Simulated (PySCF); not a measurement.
**Geometry relaxation of CH3GeN**

System: CH3GeN.
Method: PBE0-D3(BJ)/def2-SVP geometry optimisation, gas phase (PySCF 2.14.0).

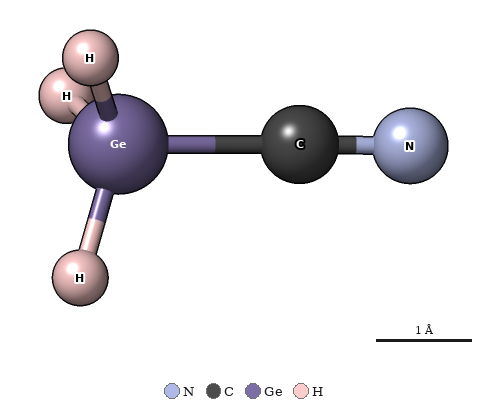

*The starting structure (ball-and-stick view, seen at a tilt). Sticks mark near contacts.*

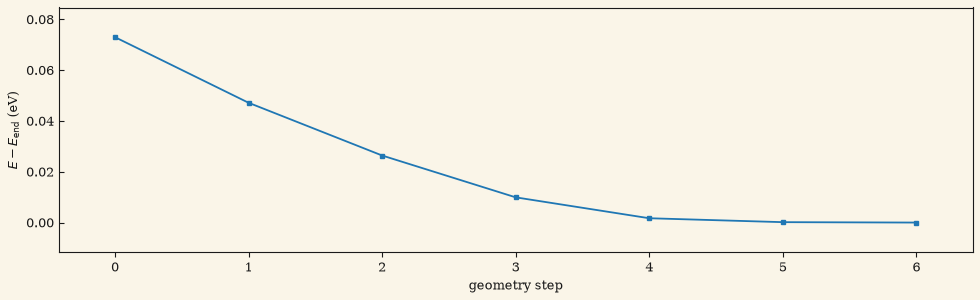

*Progress of the relaxation, step by step (steps are counted from 0).*

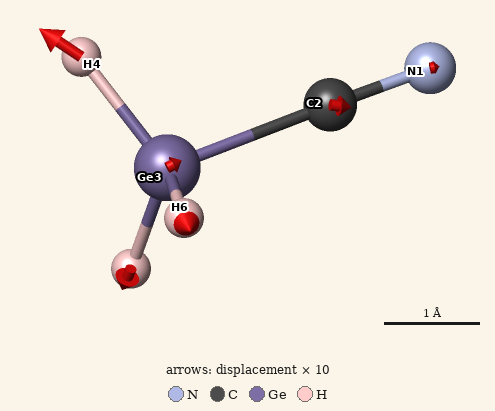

*The starting structure with the displacements as red arrows, magnified 10 times (ball-and-stick view, seen at a tilt). The two geometries are laid on each other by the best rigid fit.*

The atom that moves furthest after the best rigid fit is H4 (0.054 Å). By element the largest moves are H 0.054 Å, C 0.024 Å, Ge 0.017 Å, N 0.010 Å. Distances before and after: Ge3–H4 1.476 → 1.531 Å, Ge3–H5 1.489 → 1.531 Å, N1–C2 1.171 → 1.159 Å, C2–Ge3 1.921 → 1.925 Å. Over 6 geometry steps the energy falls by 0.073 eV. The largest force component goes from 1.6 to 0.006 eV/Å. (Atoms are counted from 1 in the order of the input.)

The input that produced these results follows, with the program's output.

**Input file**
```
{"job": {"xc": "PBE0", "basis": "def2-SVP", "d3": "d3bj", "grid": 1, "shake": 0.01, "kind": "geom"}, "charge": 0, "multiplicity": 1}
N      2.466970    -0.015830     0.052660
C      1.296410     0.000900     0.022050
Ge    -0.623800    -0.004290    -0.025110
H     -1.005500     1.272710    -0.659490
H     -1.028900    -1.193220    -0.824730
H     -1.081020    -0.090290     1.389950
```

The first line tells a small driver script what to run in PySCF; the rest is the geometry in Å.

Run as:
```bash
OMP_NUM_THREADS=1 python <driver script> task.json out
```

**Output**
```
step   0  E = -2170.92639886  max force = 0.031165
step   1  E = -2170.92734812  max force = 0.018633
step   2  E = -2170.92811132  max force = 0.006083
step   3  E = -2170.92871667  max force = 0.007258
step   4  E = -2170.92901905  max force = 0.005328
step   5  E = -2170.92907569  max force = 0.001351
step   6  E = -2170.92908148  max force = 0.000117
optimisation converged
```

**Trajectory as extended XYZ (Å, eV, eV/Å), 7 frames, from step=0 to step=6**
```
6
Properties=species:S:1:pos:R:3:forces:R:3 step=0 energy=-59073.91626
N     2.4670   -0.0158    0.0527   -1.4458   0.0453  -0.0410
C     1.2964    0.0009    0.0221    1.6026  -0.1003   0.0589
Ge   -0.6238   -0.0043   -0.0251    0.7212  -0.1817   0.1478
H    -1.0055    1.2727   -0.6595   -0.3607   0.9254  -0.4818
H    -1.0289   -1.1932   -0.8247   -0.2427  -0.6341  -0.4374
H    -1.0810   -0.0903    1.3900   -0.2746  -0.0546   0.7537
6
Properties=species:S:1:pos:R:3:forces:R:3 step=1 energy=-59073.94209
N     2.4286    0.3467   -0.0136    0.8893   0.0135   0.0259
C     1.3267    0.0094    0.0244   -0.9582   0.0307  -0.0306
Ge   -0.6000   -0.1040   -0.0040    0.0047   0.0981  -0.0282
H    -1.0171    1.2231   -0.6665   -0.0417  -0.1643   0.0606
H    -1.0272   -1.3214   -0.8363    0.0628   0.0583   0.0723
H    -1.0866   -0.1841    1.4509    0.0430  -0.0364  -0.0999
6
Properties=species:S:1:pos:R:3:forces:R:3 step=2 energy=-59073.96286
N     2.4450    0.3125   -0.0033   -0.0376  -0.2228   0.0451
C     1.3216    0.0234    0.0226    0.0270   0.3128  -0.0633
Ge   -0.6016   -0.0853   -0.0089    0.0270  -0.0312   0.0109
H    -1.0609    1.2189   -0.6684   -0.0256  -0.0247   0.0040
H    -1.0020   -1.3128   -0.8284    0.0105  -0.0222  -0.0085
H    -1.0777   -0.1869    1.4415   -0.0014  -0.0118   0.0118
6
Properties=species:S:1:pos:R:3:forces:R:3 step=3 energy=-59073.97933
N     2.4619    0.2585    0.0110   -0.3551  -0.1935   0.0265
C     1.3172    0.0568    0.0172    0.3732   0.2972  -0.0480
Ge   -0.6031   -0.0626   -0.0140    0.0218  -0.1579   0.0420
H    -1.1194    1.2140   -0.6718   -0.0065   0.0722  -0.0305
H    -0.9650   -1.3071   -0.8238   -0.0159  -0.0331  -0.0378
H    -1.0672   -0.1897    1.4364   -0.0176   0.0151   0.0477
6
Properties=species:S:1:pos:R:3:forces:R:3 step=4 energy=-59073.98756
N     2.4694    0.2114    0.0227   -0.2554  -0.0628   0.0041
C     1.3142    0.0935    0.0111    0.2740   0.1243  -0.0157
Ge   -0.6041   -0.0505   -0.0165   -0.0003  -0.1347   0.0297
H    -1.1585    1.2110   -0.6742    0.0078   0.0611  -0.0213
H    -0.9368   -1.3061   -0.8247   -0.0140  -0.0095  -0.0246
H    -1.0598   -0.1895    1.4367   -0.0121   0.0215   0.0279
6
Properties=species:S:1:pos:R:3:forces:R:3 step=5 energy=-59073.98910
N     2.4690    0.2026    0.0259   -0.0625  -0.0071  -0.0008
C     1.3134    0.1069    0.0093    0.0695   0.0249  -0.0019
Ge   -0.6046   -0.0532   -0.0164   -0.0040  -0.0487   0.0095
H    -1.1608    1.2104   -0.6743    0.0044   0.0198  -0.0060
H    -0.9327   -1.3088   -0.8281   -0.0033   0.0011  -0.0070
H    -1.0598   -0.1881    1.4385   -0.0041   0.0099   0.0062
6
Properties=species:S:1:pos:R:3:forces:R:3 step=6 energy=-59073.98926
N     2.4682    0.2057    0.0261   -0.0002   0.0018  -0.0005
C     1.3132    0.1086    0.0096    0.0001  -0.0001   0.0016
Ge   -0.6048   -0.0567   -0.0159   -0.0007  -0.0060   0.0006
H    -1.1567    1.2101   -0.6741    0.0001   0.0012  -0.0004
H    -0.9340   -1.3106   -0.8299    0.0011   0.0011  -0.0005
H    -1.0616   -0.1874    1.4392   -0.0005   0.0020  -0.0008
```

**Results in brief**

| quantity | value |
| --- | --- |
| outcome | converged |
| total energy | −2170.929081 hartree |
| dipole moment | 3.72 D |
| point group | C3v |
| hardware | 1 CPU thread, shared host |
| wall time | 12 s |
| peak memory | 0.32 GiB |

Hardware: one thread of Arm Neoverse V1. The machine was shared with other jobs.
